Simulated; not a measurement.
# How many bands does the GW gap of GeH/GeH (chair bilayer) need?

Wanted: a G0W0 gap for GeH/GeH (chair bilayer) that is converged in bands and cutoff, or an estimate of the limit.

Calculated with an electronic-structure code; G0W0 on PBEsol, plane waves, PAW; PAW set soft_1.

### 1. The structure

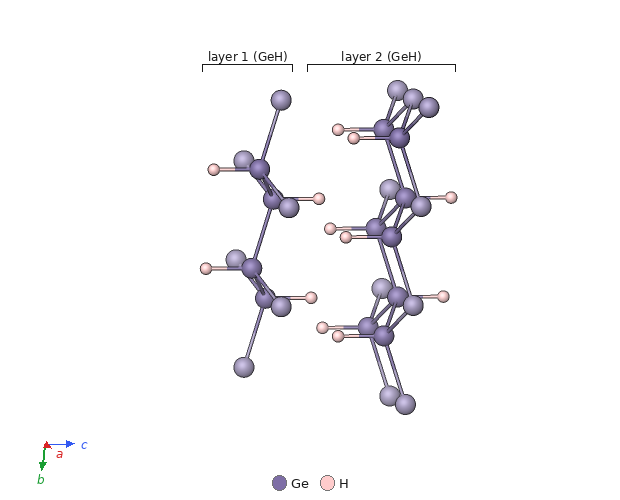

The starting structure, seen from the side, with the c axis across the page (germanium purple, hydrogen pink). 1×2×1 cells are drawn. Some periodic images of atoms are drawn too.

The cell holds 8 atoms: 4 Ge and 4 H. Its edges and angles: a = 4.003 Å, b = 4.003 Å, c = 39.800 Å, α = 90.0°, β = 90.0°, γ = 120.0°. Regions: layer 1 (GeH), 4 atoms (2 Ge and 2 H); layer 2 (GeH), 4 atoms (2 Ge and 2 H). Vacuum lies along c.

The structure was relaxed with PBEsol-D3(BJ). The runs that relaxed it are not among those shown. The Coulomb interaction is cut off across the vacuum.

### 2. 206 empty bands, screening to 30 eV

Now the one-shot GW correction: screening in the RPA, then the self-energy of the levels asked for. This step takes PAW set soft_1 files.

input.yaml reads:

```yaml
crystal:
  lattice:
    - [4.0028251011, 0.0, 0.0]
    - [-2.0014125505, 3.4665482244, 0.0]
    - [0.0, 0.0, 39.8]
  atoms:
    - { symbol: Ge, position: [0.3333333333, 0.6666666667, 0.4530991326] }
    - { symbol: Ge, position: [0.6666666667, 0.3333333333, 0.434800514] }
    - { symbol: H, position: [0.3333333333, 0.6666666667, 0.4918624217] }
    - { symbol: H, position: [0.6666666667, 0.3333333333, 0.3959434081] }
    - { symbol: Ge, position: [0.3333333333, 0.6666666667, 0.5651946197] }
    - { symbol: Ge, position: [0.0, 0.0, 0.5468925416] }
    - { symbol: H, position: [0.3333333333, 0.6666666667, 0.6040565919] }
    - { symbol: H, position: [0.0, 0.0, 0.5080985572] }
  periodic: [true, true, false]
kpoints:
  mp_grid: { grid: [6, 6, 1] }
hamiltonian:
  xc: pbesol
  pseudopotentials: { kind: paw, paw: { folder: soft_1 }, xc_functional: pbe }
scf:
  occupations: { method: fixed }
gw:
  n_empty_bands: 206
  ecut_chi: 30
  qp_bands: [v2, c2]
  qp_kpoints: band_edges
  screening: { model: contour_deformation }
```

The run is started by

```bash
dft run input.yaml --threads 4 --pin off --max-ram 17510MiB --backend cpu --events-out ev --progress --plain --runs-dir out
```

Numbers of over 12 decimals in the logs are rounded to 6 here.

Output:

```text
Engine: dft, aarch64-unknown-linux-gnu
Pseudopotentials: kind: paw
Pseudopotential: Ge, paw, valence charge 14, recommended cutoff 420 eV (normal), soft_1/Ge.paw
Pseudopotential: H, paw, valence charge 1, recommended cutoff 420 eV (normal), soft_1/H.paw
Functional definition: PBEsol
  exchange = pbesol_x
  correlation = pbesol_c
Crystal: 8 atoms, lattice volume = 552.264 Å³
Basis set: ecut = 420 eV, 10897 PW (Γ)
Bands: 38, of which v1, the nominal top of the filled ones, is band 30 counted from 1 (29 counted from 0)
Symmetry: 6 space group operations
Space group: P3m1 (ITA 156), of the structure as read, at distance tolerance 8.2e-5 Å
k-points: 7 of 36 (time reversal used)
Non-local potential: Ge, projectors of the file, l = 0: 2, l = 1: 2, l = 2: 3, l = 3: 1
Non-local potential: H, projectors of the file, l = 0: 2, l = 1: 1
PAW form: soft (Blöchl's): semilocal exchange-correlation on the pseudo side does not see the compensation charge
PAW frozen core: Ge, regenerated for the run's functional, and the local potential with it (the file was generated under x = pbe(κ = 0.804, μ = 0.219515), c = pbe(β = 0.066725))
PAW one-centre angular grid: Ge, 590 points (default); XC on 64 Gauss nodes
PAW one-centre angular grid: H, 110 points (default); XC on 64 Gauss nodes
Initial density: superposition of atomic densities (neutral atoms: chi_scale 0, normalization atom)
Initial wavefunctions: pseudopotential atomic-orbital guess
Functional: x = pbesol(κ = 0.804, μ = 0.123457), c = pbesol(β = 0.046)
SCF iter   1: F=—  HF=-17076.487722 eV  |F-HF|=—  |Δ(HF+E_count)|=         —  Δρ=2.63e-2  dr2=3.18e0  ethr=3.10e-3  ⟨swp⟩=6.4  Hψ=1038  notcnv=0  defer=38
preconditioner: auto → Resta (q_TF=auto, 1.885 Å⁻¹)  ε∞=1.3  [insulator: Δε(μ)=1.165 eV  Ē_g=22.065 eV  n_scr=64 (ndim 8)  ℏωp=12.2 eV  f_vac=0.737  ε∞_Penn≈1.3  vacuum switching on, ρ_ref=3.5e-2 e/Å³]
SCF iter   2: F=—  HF=-17075.718605 eV  |F-HF|=—  |Δ(HF+E_count)|=   7.69e-1  Δρ=1.11e-2  dr2=5.83e-1  ethr=3.10e-3  ⟨swp⟩=2.4  Hψ=398  notcnv=0  defer=39
SCF iter   3: F=—  HF=-17075.652507 eV  |F-HF|=—  |Δ(HF+E_count)|=   6.61e-2  Δρ=3.45e-3  dr2=4.20e-1  ethr=9.72e-4  ⟨swp⟩=4.0  Hψ=402  notcnv=0  defer=42
SCF iter   4: F=—  HF=-17075.572865 eV  |F-HF|=—  |Δ(HF+E_count)|=   7.96e-2  Δρ=1.09e-3  dr2=7.25e-3  ethr=7.00e-4  ⟨swp⟩=3.4  Hψ=374  notcnv=0  defer=42
SCF iter   5: F=—  HF=-17075.572354 eV  |F-HF|=—  |Δ(HF+E_count)|=   5.11e-4  Δρ=3.83e-4  dr2=5.31e-4  ethr=1.21e-5  ⟨swp⟩=3.4  Hψ=416  notcnv=0  defer=42
SCF iter   6: F=—  HF=-17075.572585 eV  |F-HF|=—  |Δ(HF+E_count)|=   2.31e-4  Δρ=1.56e-4  dr2=8.32e-4  ethr=8.84e-7  ⟨swp⟩=3.3  Hψ=504  notcnv=0  defer=42
SCF iter   7: F=—  HF=-17075.572464 eV  |F-HF|=—  |Δ(HF+E_count)|=   1.21e-4  Δρ=3.72e-5  dr2=7.89e-6  ethr=8.84e-7  ⟨swp⟩=2.4  Hψ=304  notcnv=0  defer=42
SCF iter   8: F=—  HF=-17075.572467 eV  |F-HF|=—  |Δ(HF+E_count)|=   3.30e-6  Δρ=1.05e-5  dr2=6.49e-7  ethr=1.31e-8  ⟨swp⟩=3.0  Hψ=501  notcnv=0  defer=41
SCF iter   9: F=-17075.572467 eV  HF=-17075.572467 eV  |F-HF|=3.61e-8  |Δ(HF+E_count)|=   1.14e-7  Δρ=3.29e-6  dr2=4.88e-8  ethr=1.67e-10  ⟨swp⟩=19.7  Hψ=1509  notcnv=0
SCF 1 converged in 9 iterations: F = -17075.572467 eV  dr2 = 4.88e-8
  greatest PAW one-centre occupation: 0.998 electrons in one spin orbital (limit 2), on the Ge atom at site 5 (counted from 0), in its partial waves of l = 2
NSCF: frozen V_eff on 7 k-points
G₀W₀ screening: q 1/7
[... further progress lines ...]
SCF converged after 9 iterations
Free energy (F): -17075.572467 eV
Harris-Foulkes:  -17075.572467 eV  (|F-HF|=3.61e-8)
Internal energy: -17075.572467 eV  (E = F + TS)
E sigma→0 (E₀):  -17075.572467 eV
Fermi energy:    -4.831040 eV
--- Per-component energies (eV) ---
  E_band       = -1346.369155
  E_kinetic    = 423.041998
  E_local      = -180285.053770  (includes V_loc(G=0)·N_el)
  E_nonlocal   = 884.016101
  E_hartree    = 89556.331705
  E_xc         = -317.328583
  E_vxc        = -303.588326  (∫ρ·V_xc dr)
  E_paw        = -7896.196012  (= ΣΔE_a)
  E_vpaw       = -1177.447904  (= ΣTr[D̂ρ^β])
  E_aug_tail   = -0.003552  (compensation charges beyond the density's cutoff)
  E_ewald      = 80555.947895
  E_core_change = 3.671751  (= ΣΔE_core)
  E_smearing   = -0.000000  (= −TS)
  E_closure    = -0.000000  (closes the sum)
  Σ components = -17075.572467   (vs F -17075.572467, Δ=0.00e0)
--- Band table (eV; the first three rows and the last of 7) ---
  k-point 0: bands = [... 26 lower, -4.9258, -4.9258, -4.8310, -4.8310, -3.7469, -3.4376, -1.1182 (-1.1182°), -0.7861, ... 4 higher]
  k-point 1: bands = [... 26 lower, -6.9295, -6.3413, -5.4858, -5.3624, -2.4287, -2.3149, -1.1510 (-1.1510°), -0.5977 (-0.5977°), ... 4 higher]
  k-point 2: bands = [... 26 lower, -7.5318, -7.1765, -6.2417, -6.1039, -2.9394, -2.6320, -1.2350, -0.3352 (-0.3352°), ... 4 higher]
  k-point 6: bands = [... 26 lower, -8.3434, -7.8988, -7.7494, -7.5159, -1.2685, -1.0952, -0.8999, 0.2969, ... 4 higher]
  ° read free of the cell's end (the report's vacuum.weakly_bound_levels)
--- G₀W₀: contour deformation, 6 samples at zero and on the imaginary axis and 2 off it, 36 q-points, 206 empty bands' worth ---
  eigenvalues of the whole cell's RPA ε∞ on this k-mesh (on a slab, of 1 + 4πα/V) = 1.1804, 6.0527, 6.0527; static W/v taken at q = 0 is 0.370979
  gw.qp_kpoints: band_edges: 4 of 7 stored k-points solved, in 1 pass; an edge of the gap read off the rows below is read off those points alone
    valence top: of the k-points left out ik 4 came nearest to being solved in a further pass, in band 30 (counted from 1, as in the quasiparticle table): it holds the edge there only if its correction is more favourable than any solved in that band by at least 1.519 eV; those differ by 0.145 eV
    conduction bottom: of the k-points left out ik 5 came nearest to being solved in a further pass, in band 31 (counted from 1, as in the quasiparticle table): it holds the edge there only if its correction is more favourable than any solved in that band by at least 1.971 eV; those differ by 0.222 eV
  `?` marks the rows in doubt; gw_qp.tsv's column doubts and the gw_qp event give each row's grounds
    ik  band        ε_KS         Σx   Σc(E_QP)       V_xc       Z   E_QP_lin       E_QP  E_QP is
     0    29     -4.8310   -15.4773     1.4070   -14.1648  0.7229    -4.7371    -4.7366  root
     0    30     -4.8310   -15.4773     1.4070   -14.1648  0.7229    -4.7371    -4.7366  root
     0    31     -3.7469   -10.7969    -2.9228   -14.6237  0.7322    -2.7247    -2.8429  root ?
     0    32     -3.4376   -10.1828    -2.8953   -13.9075  0.7264    -2.5273    -2.6082  root
     1    29     -5.4858   -15.1716     1.5535   -13.6446  0.7163    -5.4594    -5.4593  root
     1    30     -5.3624   -15.2688     1.5361   -13.7757  0.7180    -5.3195    -5.3194  root
     1    31     -2.4287    -9.0543    -3.2427   -13.1030  0.7245    -1.5520    -1.6227  root
     1    32     -2.3149    -8.7085    -3.2413   -12.7151  0.7241    -1.4867    -1.5497  root
     2    29     -6.2417   -15.1125     1.8510   -13.2157  0.7078    -6.2876    -6.2874  root
     2    30     -6.1039   -15.2180     1.8255   -13.3656  0.7102    -6.1308    -6.1308  root
     2    31     -2.9394    -7.9973    -3.2216   -11.9008  0.7300    -2.2165    -2.2576  root
     2    32     -2.6320    -8.0386    -3.2720   -11.9769  0.7246    -1.9185    -1.9656  root
     3    29     -6.5337   -15.1190     1.9736   -13.0763  0.7048    -6.6031    -6.6029  root
     3    30     -6.3930   -15.2246     1.9462   -13.2282  0.7072    -6.4434    -6.4432  root
     3    31     -3.0916    -8.1974    -3.1990   -12.0798  0.7295    -2.3668    -2.4083  root
     3    32     -2.8704    -7.8602    -3.2341   -11.7275  0.7273    -2.2004    -2.2372  root
```

It took 1.9 min on 4 threads of Arm Neoverse V1, shared host; peak memory 2.8 GiB.

Numbers from this step:

* bands summed: 236
* plane waves in the screening matrix: 197
* q-points in the mesh: 36
* G0W0 gap on the mesh: 1.894 eV
* k of the valence top: 0, 0, 0
* k of the conduction bottom: 0, 0, 0
* starting gap on the mesh: 1.084 eV
* Z at the valence top: 0.7229
* Z at the conduction bottom: 0.7322
* least direct G0W0 gap on the computed points: 1.894 eV

The gap on the mesh goes from 1.08 eV to 1.89 eV, a correction of +0.81 eV. The program marks an edge row as in doubt. Between the two edge states, bare exchange in place of the xc potential would open the gap by 5.14 eV, and correlation takes back 4.33 eV.

### 3. 511 empty bands, screening to 55 eV

Another rung: the empty bands reach about as high as the screening cutoff, so the two stay in balance.

input.yaml, as its differences from that of step 2:

```diff
@@ -22,5 +22,6 @@
   occupations: { method: fixed }
+  convergence: { dr2_threshold: 1.0e-10 }
 gw:
-  n_empty_bands: 206
-  ecut_chi: 30
+  n_empty_bands: 511
+  ecut_chi: 55.0
   qp_bands: [v2, c2]
```

Output:

```text
[...]
Crystal: 8 atoms, lattice volume = 552.264 Å³
Basis set: ecut = 420 eV, 10897 PW (Γ)
Bands: 38, of which v1, the nominal top of the filled ones, is band 30 counted from 1 (29 counted from 0)
[... 1 set-up line as in the run before ...]
[...]
k-points: 7 of 36 (time reversal used)
[...]
SCF iter   1: F=—  HF=-17076.487722 eV  |F-HF|=—  |Δ(HF+E_count)|=         —  Δρ=2.63e-2  dr2=3.18e0  ethr=3.10e-3  ⟨swp⟩=6.4  Hψ=1038  notcnv=0  defer=38
[...]
SCF iter  12: F=-17075.572467 eV  HF=-17075.572467 eV  |F-HF|=2.58e-10  |Δ(HF+E_count)|=  2.91e-10  Δρ=7.30e-8  dr2=3.80e-11  ethr=1.00e-12  ⟨swp⟩=20.6  Hψ=1517  notcnv=0
SCF 1 converged in 12 iterations: F = -17075.572467 eV  dr2 = 3.80e-11
[...]
NSCF: frozen V_eff on 7 k-points
G₀W₀ screening: q 1/7
[... further progress lines ...]
SCF converged after 12 iterations
Free energy (F): -17075.572467 eV
[...]
Internal energy: -17075.572467 eV  (E = F + TS)
E sigma→0 (E₀):  -17075.572467 eV
Fermi energy:    -4.831066 eV
[...]
--- Band table (eV; the first three rows and the last of 7) ---
  k-point 0: bands = [... 26 lower, -4.9259, -4.9259, -4.8311, -4.8311, -3.7469, -3.4376, -1.1183 (-1.1183°), -0.7862, ... 4 higher]
  k-point 1: bands = [... 26 lower, -6.9296, -6.3414, -5.4858, -5.3625, -2.4288, -2.3149, -1.1510 (-1.1510°), -0.5977 (-0.5977°), ... 4 higher]
  k-point 2: bands = [... 26 lower, -7.5319, -7.1765, -6.2418, -6.1040, -2.9394, -2.6320, -1.2350, -0.3352 (-0.3352°), ... 4 higher]
  k-point 6: bands = [... 26 lower, -8.3435, -7.8988, -7.7495, -7.5159, -1.2684, -1.0952, -0.8999, 0.2969, ... 4 higher]
  ° read free of the cell's end (the report's vacuum.weakly_bound_levels)
[...]
0    29     -4.8311   -15.4773     1.0581   -14.1647  0.7181    -5.0896    -5.0855  root
     0    30     -4.8311   -15.4773     1.0581   -14.1647  0.7181    -5.0896    -5.0855  root
     0    31     -3.7469   -10.7969    -3.1063   -14.6237  0.7273    -2.9759    -3.0265  root
     0    32     -3.4376   -10.1828    -3.1003   -13.9075  0.7217    -2.7761    -2.8132  root
     1    29     -5.4858   -15.1717     1.2313   -13.6446  0.7121    -5.7873    -5.7815  root
     1    30     -5.3625   -15.2688     1.2060   -13.7757  0.7137    -5.6548    -5.6495  root
     1    31     -2.4288    -9.0543    -3.4465   -13.1030  0.7210    -1.7962    -1.8266  root
     1    32     -2.3149    -8.7086    -3.4423   -12.7151  0.7206    -1.7239    -1.7507  root
[...]
3    29     -6.5337   -15.1191     1.6785   -13.0763  0.7014    -6.9080    -6.8980  root
     3    30     -6.3930   -15.2246     1.6419   -13.2282  0.7035    -6.7564    -6.7476  root
     3    31     -3.0916    -8.1974    -3.3694   -12.0797  0.7267    -2.5591    -2.5787  root
     3    32     -2.8704    -7.8603    -3.4025   -11.7275  0.7247    -2.3891    -2.4057  root
```

Wall time 9.6 min (4 threads); peak memory 7.1 GiB.

Numbers from this step:

| Item | Value |
| --- | --- |
| bands summed | 541 |
| plane waves in the screening matrix | 559 |
| q-points in the mesh | 36 |
| G0W0 gap on the mesh | 2.059 eV |
| k of the valence top | 0, 0, 0 |
| k of the conduction bottom | 0, 0, 0 |
| starting gap on the mesh | 1.084 eV |
| Z at the valence top | 0.7181 |
| Z at the conduction bottom | 0.7273 |
| least direct G0W0 gap on the computed points | 2.059 eV |

Against the run with 6×6×1 mesh, 206 empty bands, screening to 30 eV, PAW set soft_1 files, the gap moves by +0.17 eV.

### 4. Convergence and cost

Times are wall times on 4 threads of Arm Neoverse V1, shared host, good to a factor of about two.

```
 mesh           files            frequency  bands summed  cutoff (eV)  start (eV)  G0W0 (eV)     time  host memory (GiB)
6×6×1  PAW set soft_1  contour deformation           236           30       1.084      1.894  1.9 min                2.8
6×6×1  PAW set soft_1  contour deformation           541           55       1.084      2.059  9.6 min                7.1
```

The parts of the quasiparticle energy at the two band edges (eV; QP = start + Σx + Σc − Vxc):

```
      run               edge  start      Σx     Σc     Vxc     Z     QP
236 bands        valence top  -4.83  -15.48   1.41  -14.16  0.72  -4.74
236 bands  conduction bottom  -3.75  -10.80  -2.92  -14.62  0.73  -2.84
541 bands        valence top  -4.83  -15.48   1.06  -14.16  0.72  -5.09
541 bands  conduction bottom  -3.75  -10.80  -3.11  -14.62  0.73  -3.03
```

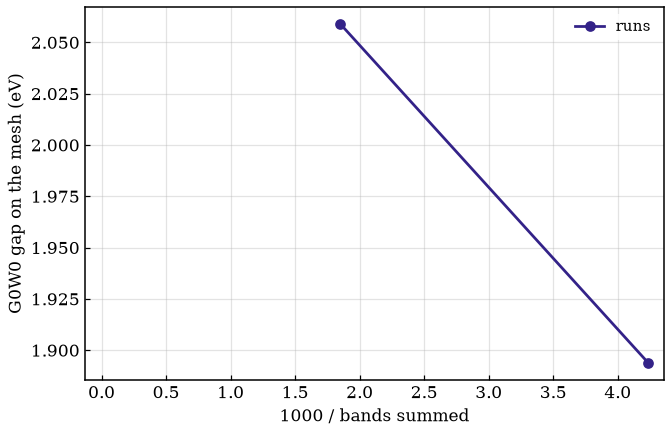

The gap against one over the number of bands.

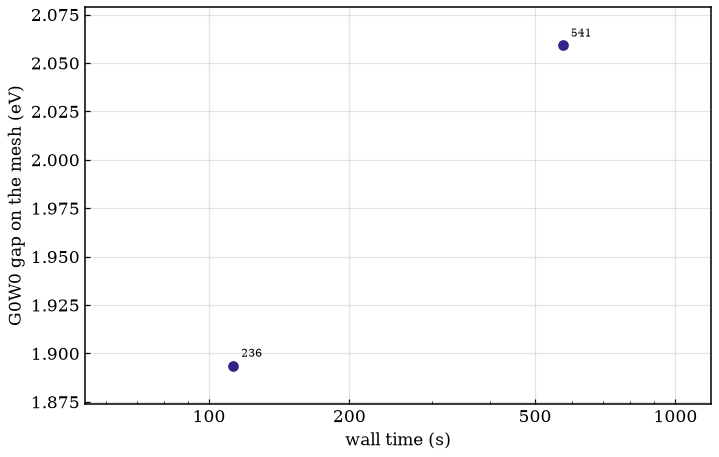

Result against wall time.

### 5. Summary of results

```json
{"236 bands, 30 eV": "1.894 eV", "541 bands, 55 eV": "2.059 eV", "mesh and start": "6×6×1, PBEsol"}
```

**Reading.** From 236 to 541 bands the gap moves by +0.17 eV while the time grows 5.1-fold. Σc changes by −0.35 eV at the valence top and −0.18 eV at the conduction bottom, so both edges matter. The mesh in the plane is coarse for a sheet; gap and any exciton binding can still move on denser ones. The many-body steps are scalar-relativistic: spin-orbit coupling is not in them.

[Paths, hosts, dates, memory and timing lines, banners, echoed tables and standing remarks are left out of the program output.]

[Logs are printed without paths, hosts, clocks, repeated set-up lines and the standing remarks that a program may print on its own settings, such as how far it seeks lower states.]

[Runs of the session that timed out or met a known fault of the program may be left out.]

[Cells called generated may have been cut or substituted from an entry of the Crystallography Open Database or the Materials Project.]

[Hosts, paths, dates, database ids (printed as entryN), source tags and the programs' standing remarks are cut or masked in the printed files.]
